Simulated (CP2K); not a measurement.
**One shape, several levels: singlet [BH2]−**

Wanted: a comparison of 3 runs (BLYP-D3(BJ)/DZVP-MOLOPT-SR-GTH, PBE/DZVP-MOLOPT-SR-GTH, PBE/TZV2P-MOLOPT-PBE-GTH) of singlet [BH2]−. 

The calculation is run with CP2K 2026.2.

## Step 1: The system as given

[BH2]− has 3 atoms, charge -1, and is taken as a singlet. SMILES of the parent species: `[BH2]`. Geometry: relaxed at PBE0-D4/def2-TZVP. That shape belongs to the parent species and isn't relaxed for this state.

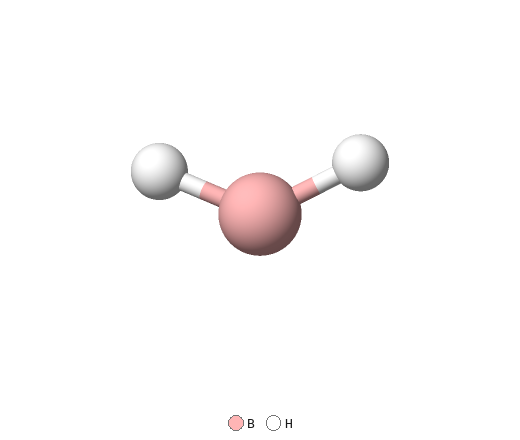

The structure, seen from a chosen angle (boron pink, hydrogen white).

## Step 2: The energy at BLYP-D3(BJ)/DZVP-MOLOPT-SR-GTH (core potential) (run 1)

The input, molecule.xyz:

```xyz
3

B      0.265070    -0.167660     0.129730
H      0.292070     1.014920     0.270850
H     -0.557150    -0.847260    -0.400590
```

The input, run.inp:

```
&GLOBAL
  PROJECT_NAME run
  RUN_TYPE ENERGY
  PRINT_LEVEL MEDIUM
&END
&FORCE_EVAL
  METHOD QS
  &DFT
    BASIS_SET_FILE_NAME BASIS_MOLOPT
    POTENTIAL_FILE_NAME GTH_POTENTIALS
    CHARGE -1
    &QS
      METHOD GPW
      EPS_DEFAULT 1.0E-10
    &END
    &MGRID
      CUTOFF 400
      REL_CUTOFF 50
      NGRIDS 4
    &END
    &POISSON
      PERIODIC NONE
      POISSON_SOLVER WAVELET
    &END
    &SCF
      SCF_GUESS ATOMIC
      EPS_SCF 1.0E-06
      MAX_SCF 80
      ADDED_MOS 10
      &DIAGONALIZATION
        ALGORITHM STANDARD
      &END
      &MIXING
        METHOD PULAY_MIXING
        ALPHA 0.4
        NBUFFER 8
      &END
    &END
    &XC
      &XC_FUNCTIONAL BLYP
      &END
      &VDW_POTENTIAL
        POTENTIAL_TYPE PAIR_POTENTIAL
        &PAIR_POTENTIAL
          TYPE DFTD3(BJ)
          PARAMETER_FILE_NAME dftd3.dat
          REFERENCE_FUNCTIONAL BLYP
          R_CUTOFF 15
        &END
      &END
    &END
    &PRINT
      &MOMENTS
        PERIODIC F
        REFERENCE COM
        MAX_MOMENT 1
      &END
      &MO ON
        ENERGIES T
        OCCUPATION_NUMBERS T
        NDIGITS 6
        &EACH
          QS_SCF 0
        &END
        ADD_LAST NUMERIC
      &END
      &HIRSHFELD OFF
      &END
    &END
  &END
  &SUBSYS
    &CELL
      ABC 11.9 11.9 11.9
      PERIODIC NONE
    &END
    &TOPOLOGY
      COORD_FILE_NAME molecule.xyz
      COORD_FILE_FORMAT XYZ
      &CENTER_COORDINATES
      &END
    &END
    &KIND B
      BASIS_SET DZVP-MOLOPT-SR-GTH-q3
      POTENTIAL GTH-BLYP-q3
    &END
    &KIND H
      BASIS_SET DZVP-MOLOPT-SR-GTH-q1
      POTENTIAL GTH-BLYP-q1
    &END
  &END
&END
```

Run with:

```console
$ OMP_NUM_THREADS=1 cp2k.psmp -i run.inp > run.out 2>&1
```

Output:

```text
CP2K| version string:                                       CP2K version 2026.2
[...]
 GLOBAL| Method name                                                        CP2K
[...]
 GLOBAL| Run type                                                         ENERGY
[...]
 DFT| Spin restricted Kohn-Sham (RKS) calculation                            RKS
 DFT| Multiplicity                                                             1
[...]
 DFT| Charge                                                                  -1
[...]
 FUNCTIONAL| BECKE88:
 FUNCTIONAL| LYP:
[...]
 QS| Method:                                                                 GPW
[...]
 QS| Density cutoff [a.u.]:                                                200.0
[...]
 QS| Relative density cutoff [a.u.]:                                        25.0
[...]
                             - Atoms:                                          3
[...]
                             - Spherical basis functions:                     23
[...]
 Number of electrons:                                                          6
[...]
     1 NoMix/Diag. 0.40E+00    8.2     1.20949106        -3.6703668633 -3.67E+00
[...]
    17 Pulay/Diag. 0.40E+00    6.1     0.00000033        -3.8249945547 -1.56E-08
  *** SCF run converged in    17 steps ***
[...]
  Overlap energy of the core charge distribution:               0.00000420093361
  Self energy of the core charge distribution:                 -8.80779511223847
  Core Hamiltonian energy:                                      3.09163813105775
  Hartree energy:                                               3.79506606316199
  Exchange-correlation energy:                                 -1.90267951614859
  Dispersion energy:                                           -0.00122832144947
  Total energy:                                                -3.82499455468318
[...]
                     Mulliken Population Analysis
 #  Atom  Element  Kind  Atomic population                           Net charge
       1     B        1          4.032471                             -1.032471
       2     H        2          0.983732                              0.016268
       3     H        2          0.983796                              0.016204
 # Total charge                              6.000000                 -1.000000
[...]
  Dipole moment [Debye]
    X= -0.1204013E+01 Y=  0.7622911E+00 Z= -0.5909251E+00  Total=      1.5427013
 ENERGY| Total FORCE_EVAL ( QS ) energy [hartree]             -3.824994554683176
[...]
```

Wall time 2.1 min (1 thread of Intel Xeon at 2.50GHz (Skylake/Cascade Lake), shared host); peak memory 2 GiB.

## Step 3: The energy at PBE/DZVP-MOLOPT-SR-GTH (core potential) (run 2)

molecule.xyz is that of step 2.

The input, mol.inp:

```
&GLOBAL
 PROJECT mol
 RUN_TYPE ENERGY
 PRINT_LEVEL MEDIUM
&END GLOBAL

&FORCE_EVAL
 METHOD QUICKSTEP
 &DFT
  BASIS_SET_FILE_NAME BASIS_MOLOPT
  POTENTIAL_FILE_NAME GTH_POTENTIALS
  CHARGE -1
  &QS
   METHOD GPW
   EPS_DEFAULT 1.0E-10
  &END QS
  &MGRID
   CUTOFF 400
   REL_CUTOFF 50
   NGRIDS 4
  &END MGRID
  # isolated system
  &POISSON
   PERIODIC NONE
   POISSON_SOLVER WAVELET
  &END POISSON
  &SCF
   SCF_GUESS ATOMIC
   EPS_SCF 1.0E-06
   MAX_SCF 80
   ADDED_MOS 5
   &DIAGONALIZATION
    ALGORITHM STANDARD
   &END DIAGONALIZATION
   &MIXING
    METHOD BROYDEN_MIXING
    ALPHA 0.3
    NBUFFER 8
   &END MIXING
  &END SCF
  &XC
   &XC_FUNCTIONAL PBE
   &END XC_FUNCTIONAL
  &END XC
  &PRINT
   &MOMENTS
    PERIODIC F
    REFERENCE COM
    MAX_MOMENT 1
   &END MOMENTS
   &MO ON
    ENERGIES T
    OCCUPATION_NUMBERS T
    NDIGITS 6
    &EACH
     QS_SCF 0
    &END EACH
    ADD_LAST NUMERIC
   &END MO
   &HIRSHFELD OFF
   &END HIRSHFELD
  &END PRINT
 &END DFT
 # atoms, cell and kinds
 &SUBSYS
  &CELL
   ABC 11.9 11.9 11.9
   PERIODIC NONE
  &END CELL
  &TOPOLOGY
   COORD_FILE_NAME molecule.xyz
   COORD_FILE_FORMAT XYZ
   &CENTER_COORDINATES
   &END CENTER_COORDINATES
  &END TOPOLOGY
  &KIND B
   BASIS_SET DZVP-MOLOPT-SR-GTH-q3
   POTENTIAL GTH-PBE-q3
  &END KIND
  &KIND H
   BASIS_SET DZVP-MOLOPT-SR-GTH-q1
   POTENTIAL GTH-PBE-q1
  &END KIND
 &END SUBSYS
&END FORCE_EVAL
```

Run with:

```console
$ OMP_NUM_THREADS=1 cp2k.psmp -i mol.inp > mol.out 2>&1
```

Output:

```text
CP2K| version string:                                       CP2K version 2026.2
[...]
 GLOBAL| Method name                                                        CP2K
[...]
 GLOBAL| Run type                                                         ENERGY
[...]
 DFT| Spin restricted Kohn-Sham (RKS) calculation                            RKS
 DFT| Multiplicity                                                             1
[...]
 DFT| Charge                                                                  -1
[...]
 FUNCTIONAL| PBE:
 QS| Method:                                                                 GPW
[...]
 QS| Density cutoff [a.u.]:                                                200.0
[...]
 QS| Relative density cutoff [a.u.]:                                        25.0
[...]
                             - Atoms:                                          3
[...]
                             - Spherical basis functions:                     23
[...]
 Number of electrons:                                                          6
[...]
     1 NoMix/Diag. 0.30E+00    7.4     1.19397423        -3.6839206109 -3.68E+00
[...]
    22 Broy./Diag. 0.30E+00    9.4     0.00000064        -3.8360529681 -1.03E-06
  *** SCF run converged in    22 steps ***
[...]
  Overlap energy of the core charge distribution:               0.00000331065137
  Self energy of the core charge distribution:                 -8.88038690143380
  Core Hamiltonian energy:                                      3.07268274525077
  Hartree energy:                                               3.88120513410415
  Exchange-correlation energy:                                 -1.90955725662354
  Total energy:                                                -3.83605296805106
[...]
                     Mulliken Population Analysis
 #  Atom  Element  Kind  Atomic population                           Net charge
       1     B        1          4.064360                             -1.064360
       2     H        2          0.967819                              0.032181
       3     H        2          0.967821                              0.032179
 # Total charge                              6.000000                 -1.000000
[...]
  Dipole moment [Debye]
    X= -0.1214164E+01 Y=  0.7679707E+00 Z= -0.5942444E+00  Total=      1.5547025
 ENERGY| Total FORCE_EVAL ( QS ) energy [hartree]             -3.836052968051059
[...]
```

It took 3.2 min on 1 thread of Intel Xeon at 2.50GHz (Skylake/Cascade Lake), shared host; peak memory 2.1 GiB.

## Step 4: A single-point energy at PBE/TZV2P-MOLOPT-PBE-GTH (core potential) (run 3)

The input, calc.inp:

```
&GLOBAL
  PROJECT calc
  RUN_TYPE ENERGY
  PRINT_LEVEL MEDIUM
&END GLOBAL
&FORCE_EVAL
  METHOD Quickstep
  &DFT
    BASIS_SET_FILE_NAME BASIS_MOLOPT_UZH
    POTENTIAL_FILE_NAME POTENTIAL_UZH
    CHARGE -1
    &QS
      METHOD GPW
      EPS_DEFAULT 1.0E-10
    &END QS
    &MGRID
      CUTOFF 400
      REL_CUTOFF 50
      NGRIDS 4
    &END MGRID
    &POISSON
      PERIODIC NONE
      POISSON_SOLVER WAVELET
    &END POISSON
    &SCF
      SCF_GUESS ATOMIC
      EPS_SCF 1.0E-06
      MAX_SCF 150
      ADDED_MOS 10
      &DIAGONALIZATION
        ALGORITHM STANDARD
      &END DIAGONALIZATION
      &MIXING
        METHOD BROYDEN_MIXING
        ALPHA 0.3
        NBUFFER 8
      &END MIXING
    &END SCF
    &XC
      &XC_FUNCTIONAL PBE
      &END XC_FUNCTIONAL
    &END XC
    &PRINT
      &MOMENTS
        PERIODIC F
        REFERENCE COM
        MAX_MOMENT 1
      &END MOMENTS
      &MO ON
        ENERGIES T
        OCCUPATION_NUMBERS T
        NDIGITS 6
        &EACH
          QS_SCF 0
        &END EACH
        ADD_LAST NUMERIC
      &END MO
      &HIRSHFELD OFF
      &END HIRSHFELD
    &END PRINT
  &END DFT
  &SUBSYS
    &CELL
      ABC 11.9 11.9 11.9
      PERIODIC NONE
    &END CELL
    &COORD
      UNIT bohr
      B      0.5009097    -0.3168315     0.2451542
      H      0.5519323     1.9179208     0.5118323
      H     -1.0528609    -1.6010894    -0.7570054
    &END COORD
    &TOPOLOGY
      &CENTER_COORDINATES
      &END CENTER_COORDINATES
    &END TOPOLOGY
    &KIND B
      BASIS_SET TZV2P-MOLOPT-PBE-GTH-q3
      POTENTIAL GTH-PBE-q3
    &END KIND
    &KIND H
      BASIS_SET TZV2P-MOLOPT-PBE-GTH-q1
      POTENTIAL GTH-PBE-q1
    &END KIND
  &END SUBSYS
&END FORCE_EVAL
```

Run with:

```console
$ OMP_NUM_THREADS=1 cp2k.psmp calc.inp > calc.out
```

Output:

```text
CP2K| version string:                                       CP2K version 2026.2
[...]
 GLOBAL| Method name                                                        CP2K
[...]
 GLOBAL| Run type                                                         ENERGY
[...]
 DFT| Spin restricted Kohn-Sham (RKS) calculation                            RKS
 DFT| Multiplicity                                                             1
[...]
 DFT| Charge                                                                  -1
[...]
 FUNCTIONAL| PBE:
 QS| Method:                                                                 GPW
[...]
 QS| Density cutoff [a.u.]:                                                200.0
[...]
 QS| Relative density cutoff [a.u.]:                                        25.0
[...]
                             - Atoms:                                          3
[...]
                             - Spherical basis functions:                     57
[...]
 Number of electrons:                                                          6
[...]
     1 NoMix/Diag. 0.30E+00    9.4     1.39825950        -3.8631955354 -3.86E+00
[...]
    22 Broy./Diag. 0.30E+00    9.5     0.00000082        -3.8588750464  9.43E-08
  *** SCF run converged in    22 steps ***
[...]
  Overlap energy of the core charge distribution:               0.00000341134772
  Self energy of the core charge distribution:                 -8.86700891189196
  Core Hamiltonian energy:                                      2.98763212684742
  Hartree energy:                                               3.88428468757522
  Exchange-correlation energy:                                 -1.86378636025782
  Total energy:                                                -3.85887504637942
[...]
                     Mulliken Population Analysis
 #  Atom  Element  Kind  Atomic population                           Net charge
       1     B        1          4.118403                             -1.118403
       2     H        2          0.940799                              0.059201
       3     H        2          0.940798                              0.059202
 # Total charge                              6.000000                 -1.000000
[...]
  Dipole moment [Debye]
    X= -0.1505891E+01 Y=  0.9525044E+00 Z= -0.7370515E+00  Total=      1.9282678
 ENERGY| Total FORCE_EVAL ( QS ) energy [hartree]             -3.858875046379421
[...]
```

It took 2.9 min on 1 thread of Intel Xeon at 2.50GHz (Skylake/Cascade Lake), shared host; peak memory 2.1 GiB.

## Step 5: Overview of the runs

| run | level | core potential | mixing | energy (Eh) | HOMO energy (eV) | LUMO energy (eV) | HOMO–LUMO gap (eV) | wall time |
| --- | --- | --- | --- | --- | --- | --- | --- | --- |
| 1 | BLYP-D3(BJ)/DZVP-MOLOPT-SR-GTH (core potential) | GTH-BLYP | PULAY_MIXING | -3.824995 | 4.95 | 5.10 | 0.15 | 2.1 min |
| 2 | PBE/DZVP-MOLOPT-SR-GTH (core potential) | GTH-PBE | BROYDEN_MIXING | -3.836053 | 4.74 | 4.82 | 0.08 | 3.2 min |
| 3 | PBE/TZV2P-MOLOPT-PBE-GTH (core potential) | GTH-PBE | BROYDEN_MIXING | -3.858875 | 3.66 | 3.95 | 0.28 | 2.9 min |

## Step 6: Summary of results

| quantity | value |
| --- | --- |
| run 3: total energy | -3.85888 Eh |
| run 3: HOMO energy | 3.66 eV |
| run 3: LUMO energy | 3.95 eV |
| run 3: HOMO–LUMO gap (to an unbound level, set by the basis) | 0.28 eV |

The HOMO–LUMO gap runs from 0.08 eV (PBE/DZVP-MOLOPT-SR-GTH) to 0.28 eV (PBE/TZV2P-MOLOPT-PBE-GTH). The empty levels of an anion lie above zero and hang on the basis. Totals of different functionals can't be ranked against each other. In runs 1, 2, 3 the HOMO lies above zero, so the outermost electron may be held by the basis alone. All runs together took 8.1 min, the longest 3.2 min.
